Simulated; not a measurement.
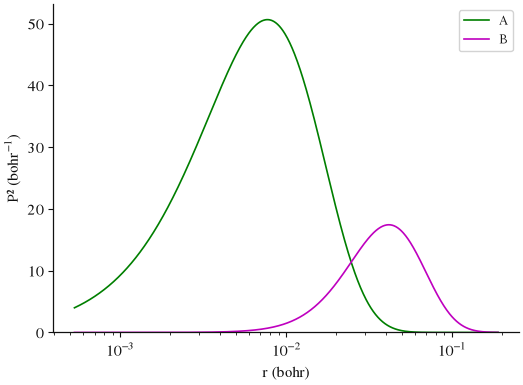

Am⁸⁵⁺ (Z = 95, 10 electrons) in the configuration [Ne]. The calculation used the in-house radial solver at this level: Dirac Kohn-Sham, relativistic LDA (MacDonald-Vosko exchange, VWN5 correlation), spin-unpolarised, spherical densities, finite nucleus.

The plot shows the radial probability densities P² (large components) of 1s and 2p3/2.

Which curve belongs to which orbital?

A is 1s; B is 2p3/2. 1s: outer maximum at 0.00771 bohr, ⟨r⟩ = 0.0131 bohr, 0 nodes, eigenvalue −133.2 keV; 2p3/2: outer maximum at 0.0416 bohr, ⟨r⟩ = 0.0531 bohr, 0 nodes, eigenvalue −26.87 keV.

The run behind this took 0.03 s (wall time) on one thread (processor not recorded).
